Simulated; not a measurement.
# Dielectric response of AlAs (110) films

Wanted: ε of zincblende AlAs (110) by finite fields on slabs, and the band edges against the vacuum where run.

Calculated with an electronic-structure code; plane-wave DFT, PBE, built-in PAW (set soft_1); PAW set soft_1, in the first sound run; inputs show where later runs differ.

**1. Starting point**

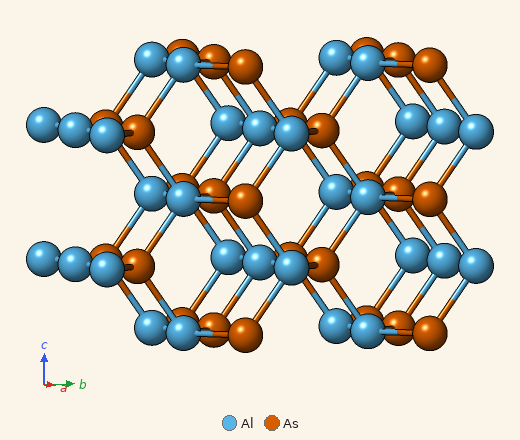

The starting structure, seen from the side, with the c axis up (aluminium blue, arsenic orange). 2×2×1 cells are drawn. Some periodic images of atoms are drawn too.

The cell holds 10 atoms: 5 Al and 5 As. Cell: a = 4.002 Å, b = 5.660 Å, c = 26.004 Å, α = 90.0°, β = 90.0°, γ = 90.0°. It derives from AlAs (zincblende AlAs). Vacuum lies along c.

**2. Relaxation, 10 atoms, units 5**

The structure is relaxed first, because levels and dipoles at a surface follow the positions of the outer atoms.

input.yaml reads:

```yaml
crystal:
  lattice:
    - [4.00222438, 0.0, 0.0]
    - [0.0, 5.66, 0.0]
    - [0.0, 0.0, 26.004448763]
  atoms:
    - { symbol: Al, position: [0.5, 0.5, 0.3460946272] }
    - { symbol: As, position: [0.0, 0.75, 0.3460946272] }
    - { symbol: Al, position: [0.0, 0.0, 0.4230473136] }
    - { symbol: As, position: [0.5, 0.25, 0.4230473136] }
    - { symbol: Al, position: [0.5, 0.5, 0.5] }
    - { symbol: As, position: [0.0, 0.75, 0.5] }
    - { symbol: Al, position: [0.0, 0.0, 0.5769526864] }
    - { symbol: As, position: [0.5, 0.25, 0.5769526864] }
    - { symbol: Al, position: [0.5, 0.5, 0.6539053728] }
    - { symbol: As, position: [0.0, 0.75, 0.6539053728] }
kpoints:
  mp_grid: { grid: [8, 6, 1] }
hamiltonian:
  xc: pbe
  pseudopotentials: { kind: paw, paw: { folder: soft_1 } }
scf:
  occupations: { method: fixed }
  convergence: { dr2_threshold: 1.0e-09 }
efield:
  axis: 3
  dipole_correction: true
  ramp_position: 0.97
  ramp_width: 0.06
relax:
  f_tol: 0.003
  max_steps: 100
output:
  write_potential: true
  write_density: true
  volumetric_format: npy
```

Launch:

```sh
$ dft run input.yaml --threads 4 --pin off --max-ram 8192MiB --backend cpu --events-out ev --progress --plain --runs-dir out
```

Numbers of over 12 decimals in the logs are rounded to 6 here.

The log of the run:

```text
Engine: dft, x86_64-unknown-linux-gnu
Pseudopotentials: kind: paw
Pseudopotential: Al, paw, valence charge 3, recommended cutoff 420 eV (normal), soft_1/Al.paw
Pseudopotential: As, paw, valence charge 15, recommended cutoff 420 eV (normal), soft_1/As.paw
Functional definition: PBE
  parameter kappa = 0.804
  parameter beta = 0.066725
  exchange = pbe_x(kappa = kappa, mu = beta*pi^2/3)
  correlation = pbe_c(beta = beta)
Crystal: 10 atoms, lattice volume = 589.068 Å³
Basis set: ecut = 420 eV, 11581 PW (Γ), exchange–correlation on 54×80×360 points (8 copies of the dense FFT grid, shifted against one another)
Bands: 55, of which v1, the nominal top of the filled ones, is band 45 counted from 1 (44 counted from 0)
Symmetry: 2 space group operations
k-points: 20 of 48 (time reversal used)
Non-local potential: Al, projectors of the file, l = 0: 2, l = 1: 2, l = 2: 1
Non-local potential: As, projectors of the file, l = 0: 2, l = 1: 2, l = 2: 3, l = 3: 1
PAW form: soft (Blöchl's): semilocal exchange-correlation on the pseudo side does not see the compensation charge
PAW one-centre angular grid: Al, 110 points (default); XC on 64 Gauss nodes
PAW one-centre angular grid: As, 590 points (default); XC on 64 Gauss nodes
Initial density: superposition of atomic densities (neutral atoms: chi_scale 0, normalization atom)
Initial wavefunctions: pseudopotential atomic-orbital guess
Functional: x = pbe(κ = 0.804, μ = 0.219515), c = pbe(β = 0.066725)
SCF iter   1: F=—  HF=-26971.855315 eV  |F-HF|=—  |Δ(HF+E_count)|=         —  Δρ=2.59e-2  dr2=8.49e0  ethr=3.10e-3  p=0.000 e·Å  D=6.02e-14 V/Å  ΔV_dip=-0.00 eV  dr2_dipole=1.07e-9  V_vac-E_F(+/−)=6.80/6.80 eV  ⟨swp⟩=5.7  Hψ=3640  notcnv=0  defer=156
efield: sawtooth ramp at fractional position 0.9700 (set: `efield.ramp_position`, or a place that a band, a saddle search or an elastic batch's reference lends), width 0.0600; the density the first Hamiltonian is built on has a dipole p = 0.000 e·Å; the dipole correction subtracts the counter field D = 6.02e-14 V/Å, which shifts the + side's vacuum level by -0.00 eV against the − side's; the planar-averaged density in the ramp window peaks in size at 9.0e-8 e/Å³
preconditioner: auto → Resta (q_TF=auto, 1.995 Å⁻¹)  ε∞=2.4  [insulator: Δε(μ)=1.363 eV  Ē_g=8.236 eV  n_scr=84 (ndim 8)  ℏωp=9.7 eV  f_vac=0.545  ε∞_Penn≈2.4  vacuum switching on, ρ_ref=4.9e-3 e/Å³]
SCF iter   2: F=—  HF=-26969.838029 eV  |F-HF|=—  |Δ(HF+E_count)|=    2.02e0  Δρ=1.19e-2  dr2=1.17e0  ethr=3.10e-3  p=-0.000 e·Å  D=-5.76e-6 V/Å  ΔV_dip=0.00 eV  dr2_dipole=4.56e-9  V_vac-E_F(+/−)=5.15/5.15 eV  ⟨swp⟩=3.5  Hψ=1743  notcnv=0  defer=159  κ⁻¹=1.0e0(r=1)
density mixer auto → broyden: gapped, with many states about μ (density of states about μ 0.44 of a free-electron gas's, 84 screened modes)
SCF iter   3: F=—  HF=-26969.611920 eV  |F-HF|=—  |Δ(HF+E_count)|=   2.26e-1  Δρ=5.65e-3  dr2=2.66e-1  ethr=1.30e-3  p=0.000 e·Å  D=7.44e-6 V/Å  ΔV_dip=-0.00 eV  dr2_dipole=1.06e-8  V_vac-E_F(+/−)=4.97/4.97 eV  ⟨swp⟩=2.9  Hψ=1318  notcnv=0  defer=160  κ⁻¹=1.4e-1(r=2)
SCF iter   4: F=—  HF=-26969.586233 eV  |F-HF|=—  |Δ(HF+E_count)|=   2.57e-2  Δρ=2.24e-3  dr2=3.38e-2  ethr=2.95e-4  p=-0.000 e·Å  D=-9.52e-6 V/Å  ΔV_dip=0.00 eV  dr2_dipole=2.66e-8  V_vac-E_F(+/−)=4.70/4.70 eV  ⟨swp⟩=3.0  Hψ=1388  notcnv=0  defer=160  κ⁻¹=1.3e-2(r=3)
SCF iter   5: F=—  HF=-26969.590201 eV  |F-HF|=—  |Δ(HF+E_count)|=   3.97e-3  Δρ=6.18e-4  dr2=2.40e-3  ethr=3.75e-5  p=0.000 e·Å  D=2.30e-5 V/Å  ΔV_dip=-0.00 eV  dr2_dipole=1.40e-7  V_vac-E_F(+/−)=4.68/4.68 eV  ⟨swp⟩=2.7  Hψ=1348  notcnv=0  defer=160  κ⁻¹=6.2e-4(r=4)
SCF iter   6: F=—  HF=-26969.591861 eV  |F-HF|=—  |Δ(HF+E_count)|=   1.66e-3  Δρ=1.87e-4  dr2=2.25e-4  ethr=2.66e-6  p=-0.000 e·Å  D=-6.85e-5 V/Å  ΔV_dip=0.00 eV  dr2_dipole=1.31e-6  V_vac-E_F(+/−)=4.67/4.66 eV  ⟨swp⟩=2.0  Hψ=1480  notcnv=0  defer=160  κ⁻¹=4.6e-5(r=5)
SCF iter   7: F=—  HF=-26969.592078 eV  |F-HF|=—  |Δ(HF+E_count)|=   2.17e-4  Δρ=8.24e-5  dr2=5.69e-5  ethr=2.50e-7  p=0.001 e·Å  D=1.95e-4 V/Å  ΔV_dip=-0.01 eV  dr2_dipole=1.06e-5  V_vac-E_F(+/−)=4.66/4.66 eV  ⟨swp⟩=2.0  Hψ=1358  notcnv=0  defer=160  κ⁻¹=1.7e-5(r=6)
SCF iter   8: F=—  HF=-26969.592125 eV  |F-HF|=—  |Δ(HF+E_count)|=   4.66e-5  Δρ=4.34e-5  dr2=4.47e-5  ethr=6.32e-8  p=-0.001 e·Å  D=-2.60e-4 V/Å  ΔV_dip=0.01 eV  dr2_dipole=1.89e-5  V_vac-E_F(+/−)=4.66/4.65 eV  ⟨swp⟩=2.0  Hψ=1319  notcnv=0  defer=134  κ⁻¹=6.8e-6(r=7)
SCF iter   9: F=—  HF=-26969.592138 eV  |F-HF|=—  |Δ(HF+E_count)|=   1.34e-5  Δρ=1.38e-5  dr2=1.35e-6  ethr=4.97e-8  p=0.000 e·Å  D=8.16e-6 V/Å  ΔV_dip=-0.00 eV  dr2_dipole=1.55e-8  V_vac-E_F(+/−)=4.65/4.65 eV  ⟨swp⟩=2.0  Hψ=1318  notcnv=0  defer=113  κ⁻¹=2.9e-7(r=8)
SCF iter  10: F=—  HF=-26969.592154 eV  |F-HF|=—  |Δ(HF+E_count)|=   1.57e-5  Δρ=4.69e-6  dr2=1.06e-7  ethr=1.50e-9  p=0.000 e·Å  D=9.76e-7 V/Å  ΔV_dip=-0.00 eV  dr2_dipole=2.22e-10  V_vac-E_F(+/−)=4.65/4.65 eV  ⟨swp⟩=2.0  Hψ=1500  notcnv=0  defer=89  κ⁻¹=1.7e-7(r=8)
SCF iter  11: F=—  HF=-26969.592154 eV  |F-HF|=—  |Δ(HF+E_count)|=   1.35e-7  Δρ=1.29e-6  dr2=8.07e-9  ethr=1.18e-10  p=-0.000 e·Å  D=-6.24e-7 V/Å  ΔV_dip=0.00 eV  dr2_dipole=7.88e-11  V_vac-E_F(+/−)=4.65/4.65 eV  ⟨swp⟩=2.0  Hψ=1437  notcnv=0  defer=89  κ⁻¹=1.0e-7(r=8)
SCF iter  12: F=—  HF=-26969.592154 eV  |F-HF|=—  |Δ(HF+E_count)|=   1.01e-8  Δρ=5.10e-7  dr2=1.55e-9  ethr=8.97e-12  p=0.000 e·Å  D=4.76e-8 V/Å  ΔV_dip=-0.00 eV  dr2_dipole=5.51e-13  V_vac-E_F(+/−)=4.65/4.65 eV  ⟨swp⟩=2.0  Hψ=1360  notcnv=0  defer=89  κ⁻¹=7.3e-8(r=8)
SCF iter  13: F=-26969.592154 eV  HF=-26969.592154 eV  |F-HF|=1.38e-10  |Δ(HF+E_count)|=   2.40e-9  Δρ=1.40e-7  dr2=1.43e-10  ethr=1.11e-12  p=-0.000 e·Å  D=-1.79e-8 V/Å  ΔV_dip=0.00 eV  dr2_dipole=4.65e-14  V_vac-E_F(+/−)=4.65/4.65 eV  ⟨swp⟩=8.1  Hψ=5716  notcnv=0
SCF 1 converged in 13 iterations: F = -26969.592154 eV  dr2 = 1.43e-10
  greatest PAW one-centre occupation: 0.999 electrons in one spin orbital (limit 2), on the As atom at site 1 (counted from 0), in its partial waves of l = 2
relax step   1: F+E_penalty+E_count = -26969.59215405 eV  Δ(F+E_penalty+E_count) = +0.000e0 eV  max|allowed force component| = 1.424e0 eV/Å  Δτ_max = 0.0000 Å  (13 SCF iters, accepted)
Initial density: handed on by an earlier stage of this run
Initial wavefunctions: those handed on with the density
iter 1 solved again at ethr=1.32e-4 eV; its pass at ethr=3.10e-3 eV (dr2=1.19e-1 eV) is discarded
[...]
SCF iter  11: F=-26971.011152 eV  HF=-26971.011152 eV  |F-HF|=4.66e-10  |Δ(HF+E_count)|=   3.54e-9  Δρ=2.80e-7  dr2=3.35e-10  ethr=1.11e-12  p=-0.000 e·Å  D=-8.06e-8 V/Å  ΔV_dip=0.00 eV  dr2_dipole=6.04e-13  V_vac-E_F(+/−)=5.24/5.24 eV  ⟨swp⟩=8.6  Hψ=6075  notcnv=0
SCF 3 converged in 11 iterations: F = -26971.011152 eV  dr2 = 3.35e-10
relax step   3: F+E_penalty+E_count = -26971.01115168 eV  Δ(F+E_penalty+E_count) = -4.241e-1 eV  max|allowed force component| = 2.908e-1 eV/Å  Δτ_max = 0.1988 Å  (11 SCF iters, accepted)
[...]
relax step   4: F+E_penalty+E_count = -26971.06881476 eV  Δ(F+E_penalty+E_count) = -5.766e-2 eV  max|allowed force component| = 7.325e-2 eV/Å  Δτ_max = 0.1200 Å  (10 SCF iters, accepted)
[...]
relax step   5: F+E_penalty+E_count = -26971.07039051 eV  Δ(F+E_penalty+E_count) = -1.576e-3 eV  max|allowed force component| = 3.601e-2 eV/Å  Δτ_max = 0.0142 Å  (9 SCF iters, accepted)
[...]
relax step   6: F+E_penalty+E_count = -26971.07069083 eV  Δ(F+E_penalty+E_count) = -3.003e-4 eV  max|allowed force component| = 1.276e-2 eV/Å  Δτ_max = 0.0056 Å  (8 SCF iters, accepted)
SCF iter   1: F=—  HF=-26971.070690 eV  |F-HF|=—  |Δ(HF+E_count)|=         —  Δρ=2.81e-5  dr2=6.98e-6  ethr=4.88e-8  p=0.000 e·Å  D=3.26e-7 V/Å  ΔV_dip=-0.00 eV  dr2_dipole=2.31e-11  V_vac-E_F(+/−)=5.22/5.22 eV  ⟨swp⟩=2.0  Hψ=1860  notcnv=0  defer=160
efield: sawtooth ramp at fractional position 0.9700 (set: `efield.ramp_position`, or a place that a band, a saddle search or an elastic batch's reference lends), width 0.0600; the density the first Hamiltonian is built on has a dipole p = 0.000 e·Å; the dipole correction subtracts the counter field D = 3.26e-7 V/Å, which shifts the + side's vacuum level by -0.00 eV against the − side's; the planar-averaged density in the ramp window peaks in size at 1.2e-7 e/Å³
SCF iter   2: F=—  HF=-26971.070704 eV  |F-HF|=—  |Δ(HF+E_count)|=   1.36e-5  Δρ=1.34e-5  dr2=9.67e-7  ethr=7.75e-9  p=-0.000 e·Å  D=-4.44e-7 V/Å  ΔV_dip=0.00 eV  dr2_dipole=2.64e-11  V_vac-E_F(+/−)=5.22/5.22 eV  ⟨swp⟩=2.0  Hψ=1441  notcnv=0  defer=67  κ⁻¹=1.0e0(r=1)
density mixer auto → broyden: gapped, where msr1 would fit the directions that read negative (density of states about μ 0.15 of a free-electron gas's, 84 screened modes)
SCF iter   3: F=—  HF=-26971.070704 eV  |F-HF|=—  |Δ(HF+E_count)|=   6.62e-8  Δρ=4.96e-6  dr2=1.22e-7  ethr=1.07e-9  p=0.000 e·Å  D=6.62e-7 V/Å  ΔV_dip=-0.00 eV  dr2_dipole=8.24e-11  V_vac-E_F(+/−)=5.22/5.22 eV  ⟨swp⟩=2.0  Hψ=1353  notcnv=0  defer=67  κ⁻¹=8.5e-2(r=2)
SCF iter   4: F=—  HF=-26971.070704 eV  |F-HF|=—  |Δ(HF+E_count)|=   1.20e-8  Δρ=2.11e-6  dr2=2.58e-8  ethr=1.36e-10  p=-0.000 e·Å  D=-9.27e-7 V/Å  ΔV_dip=0.00 eV  dr2_dipole=1.30e-10  V_vac-E_F(+/−)=5.23/5.23 eV  ⟨swp⟩=2.0  Hψ=1308  notcnv=0  defer=67  κ⁻¹=1.8e-2(r=3)
SCF iter   5: F=—  HF=-26971.070704 eV  |F-HF|=—  |Δ(HF+E_count)|=   4.69e-9  Δρ=6.74e-7  dr2=2.37e-9  ethr=2.87e-11  p=0.000 e·Å  D=7.35e-7 V/Å  ΔV_dip=-0.00 eV  dr2_dipole=9.83e-11  V_vac-E_F(+/−)=5.22/5.22 eV  ⟨swp⟩=2.0  Hψ=1354  notcnv=0  defer=67  κ⁻¹=1.0e-3(r=4)
SCF iter   6: F=-26971.070704 eV  HF=-26971.070704 eV  |F-HF|=4.73e-10  |Δ(HF+E_count)|=  8.59e-10  Δρ=2.31e-7  dr2=6.37e-10  ethr=1.11e-12  p=-0.000 e·Å  D=-1.22e-6 V/Å  ΔV_dip=0.00 eV  dr2_dipole=2.23e-10  V_vac-E_F(+/−)=5.23/5.22 eV  ⟨swp⟩=7.8  Hψ=5657  notcnv=0
SCF 7 converged in 6 iterations: F = -26971.070704 eV  dr2 = 6.37e-10
relax step   7: F+E_penalty+E_count = -26971.07070352 eV  Δ(F+E_penalty+E_count) = -1.269e-5 eV  max|allowed force component| = 1.558e-3 eV/Å  Δτ_max = 0.0015 Å  (6 SCF iters, accepted)
NSCF: frozen V_eff on 20 k-points
the band table was solved once a step of the walk had ended and its energy, with any forces and stress, was formed, with the checks that follow a solve (6172 applications of the Hamiltonian). They found nothing against the state; the energy, forces and stress were not computed again (output.eigenvalues in the input reference)
WARN: The output density's exchange-correlation potential varies sharply where the density is thin. Do not read a vacuum level from v_tot or v_xc, or from such a field of the output density. On a cell that repeats whose density bears no net charge and no dipole along the vacuum's axis use v_es (v_loc + v_h of the components); under efield.dipole_correction with no amplitude use v_es + v_field, which holds any externa [...]
SCF converged after 6 iterations
Stability not checked: this state was not tested for a lower state beside it, because the mixer in use, unlike msr1, does not test its closes by its own steps (another_mixer; see scf.mixing.algorithm and scf.lower_state_search)
Free energy (F): -26971.070704 eV
Harris-Foulkes:  -26971.070704 eV  (|F-HF|=4.73e-10)
Internal energy: -26971.070704 eV  (E = F + TS)
E sigma→0 (E₀):  -26971.070704 eV
Fermi energy:    -0.830036 eV
Dipole field:    D = 0.000010 V/Å  (p = 0.000034 e·Å, saw-weighted, corrected)
Work function:   Φ+ = 5.2249 eV   Φ− = 5.2251 eV
Levels:          The Fermi level and band energies are counted from a zero that moves with the ramp; work functions are not
--- Per-component energies (eV) ---
  E_band       = -1969.266381
  E_kinetic    = 595.694799
  E_local      = -63347.364865  (includes V_loc(G=0)·N_el)
  E_nonlocal   = -1915.941960
  E_hartree    = 31893.594965
  E_xc         = -537.128818
  E_vxc        = -509.880281  (∫ρ·V_xc dr)
  E_paw        = -12414.192626  (= ΣΔE_a)
  E_vpaw       = -578.964695  (= ΣTr[D̂ρ^β])
  E_aug_tail   = -0.000036  (compensation charges beyond the density's cutoff)
  E_efield     = 0.000000  (sawtooth field / dipole correction)
  E_vefield    = 0.000000  (∫n·V_field dr)
  E_ewald      = 18754.267837
  E_smearing   = -0.000000  (= −TS)
  E_closure    = -0.000000  (closes the sum)
  Σ components = -26971.070704   (vs F -26971.070704, Δ=0.00e0)
--- Forces (eV/Å), atoms counted from 1 ---
  atom   1  Al     0.00000000    -0.00026551    -0.00004722
  atom   2  As     0.00000000     0.00003134     0.00050890
  atom   3  Al     0.00000000     0.00033301    -0.00058957
  atom   4  As     0.00000000     0.00046465    -0.00003579
  atom   5  Al     0.00000000    -0.00155853     0.00000791
  atom   6  As     0.00000000     0.00041589    -0.00001271
  atom   7  Al     0.00000000     0.00033602     0.00060361
  atom   8  As     0.00000000     0.00046250     0.00001873
  atom   9  Al     0.00000000    -0.00025904     0.00005200
  atom  10  As     0.00000000     0.00003414    -0.00051547
  max |Σ_I F_I| component: 9.61e-6 eV/Å
--- Band table (eV; the first three rows and the last of 20) ---
  k-point 0: bands = [... 41 lower, -1.3950, -1.2524, -1.1250, -0.8300, 0.7544, 0.9957, 1.3514, 1.7983, ... 6 higher]
  k-point 1: bands = [... 41 lower, -1.4892, -1.2276, -1.2080, -1.0220, 0.8556, 1.4008, 1.4153, 1.8300, ... 6 higher]
  k-point 2: bands = [... 41 lower, -1.4830, -1.4496, -1.4281, -1.2148, 1.0765, 1.4070, 1.6433, 1.7674, ... 6 higher]
  k-point 19: bands = [... 41 lower, -2.3579, -1.9680, -1.3782, -1.3767, 0.7085, 1.5683, 1.9992, 2.4049, ... 6 higher]
--- Relaxed structure (7 steps of the walk, 7 accepted, 0 SCFs on fresh bases) ---
  F+E_penalty+E_count = -26971.07070352 eV   max|allowed force component| = 1.558e-3 eV/Å
  atoms:
    - { symbol: Al, position: [0.5, 0.555760, 0.361716] }
    - { symbol: As, position: [0.0, 0.763743, 0.334053] }
    - { symbol: Al, position: [0.0, -0.028533, 0.418291] }
    - { symbol: As, position: [0.5, 0.226720, 0.421927] }
    - { symbol: Al, position: [0.5, 0.478287, 0.500000] }
    - { symbol: As, position: [0.0, 0.736332, 0.500000] }
    - { symbol: Al, position: [0.0, -0.028533, 0.581709] }
    - { symbol: As, position: [0.5, 0.226720, 0.578073] }
    - { symbol: Al, position: [0.5, 0.555760, 0.638284] }
    - { symbol: As, position: [0.0, 0.763743, 0.665947] }
```

Elapsed: 58 s, on 4 threads of AMD EPYC 9R14 (Zen 4), shared host; peak memory 1.4 GiB.

Relaxation path:

```
step  energy less that of the first step (eV)  largest force component (eV/Å)
   1                                   0.0000                          1.4238
   2                                  -0.9949                          0.8410
   3                                  -1.4190                          0.2908
   4                                  -1.4767                          0.0732
   5                                  -1.4782                          0.0360
   6                                  -1.4785                          0.0128
   7                                  -1.4785                          0.0016
```

The run keeps the 2 symmetry operations that it works with, so distortions that break them were not tested.

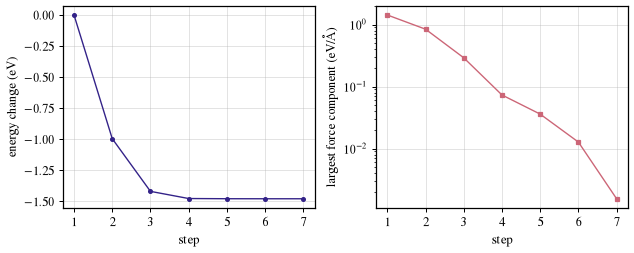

Energy and largest force along the relaxation.

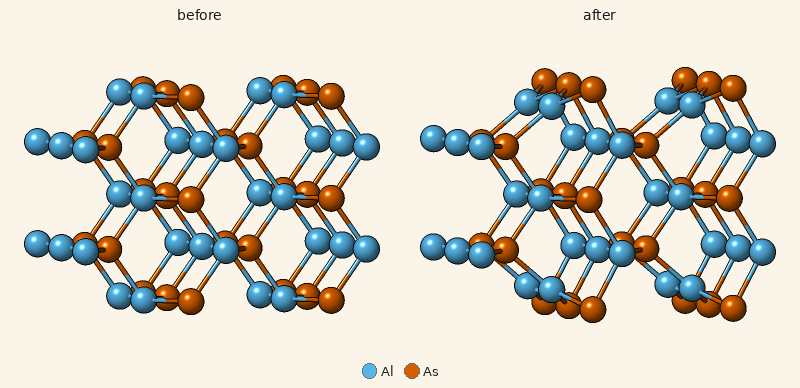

The structure before and after the relaxation, drawn at the same scale.

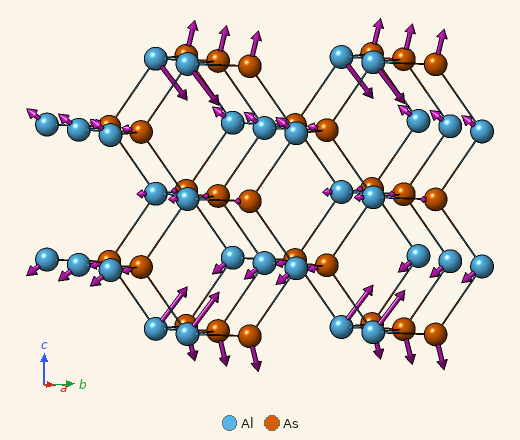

Displacements in the relaxation, exaggerated; the longest in the cell stands for 0.51 Å. 2×2×1 cells are drawn. Some periodic images of atoms are drawn too.

The atoms that moved most (Å):

```
atom     dx      dy      dz  length
 Al9  0.000   0.316  -0.406   0.514
 Al1  0.000   0.316   0.406   0.514
 As2  0.000   0.078  -0.313   0.323
As10  0.000   0.078   0.313   0.323
 Al3  0.000  -0.161  -0.124   0.203
 Al7  0.000  -0.161   0.124   0.203
 As4  0.000  -0.132  -0.029   0.135
 As8  0.000  -0.132   0.029   0.135
```

This step gave:

* gap on the k-mesh: 0.7267 eV
* dipole along the normal: 3.42e-5 e·Å
* ionisation energy, upper face: 5.225 eV
* electron affinity, upper face: 4.498 eV

Running mean over 2.001 Å of the planar mean; the ramp of the sawtooth is left out. Electron's electrostatic potential energy less the highest filled level against z:

```
z (Å)  electron's electrostatic potential energy less the highest filled level (eV)
    4                                                                          5.22
    5                                                                          5.22
    6                                                                          5.19
    7                                                                          4.58
    8                                                                          2.21
    9                                                                        -0.304
   10                                                                         -1.52
   11                                                                         -1.49
   12                                                                        -0.930
   13                                                                        -0.925
   14                                                                        -0.929
   15                                                                         -1.48
   16                                                                         -1.52
   17                                                                        -0.311
   18                                                                          2.19
   19                                                                          4.58
   20                                                                          5.18
   21                                                                          5.22
   22                                                                          5.22
```

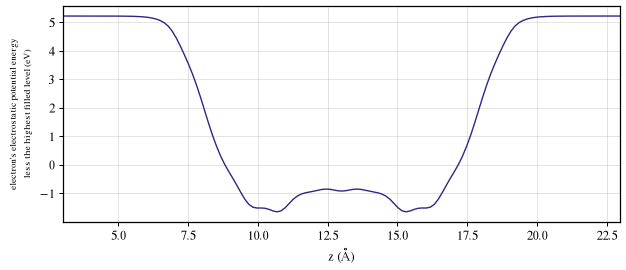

Electron's electrostatic potential energy less the highest filled level, plotted against z.

The relaxation took 7 steps and lowered the energy by 1.5 eV; the largest force on the free atoms ends at 0.0016 eV/Å.

The gap is 0.73 eV, with the valence edge 5.22 eV and the conduction edge 4.50 eV under the upper vacuum level.

(Continued in part 2 of 5.)

[Logs are printed without paths, hosts, clocks, repeated set-up lines and the standing remarks that a program may print on its own settings, such as how far it seeks lower states.]

[Hosts, paths, dates, database ids (printed as entryN), source tags and the programs' standing remarks are cut or masked in the printed files.]

[Maps of the electrostatic potential energy from the program leave out the sawtooth potential of an applied field or a dipole correction, so their vacuum need not be flat; planar profiles and work functions include it.]
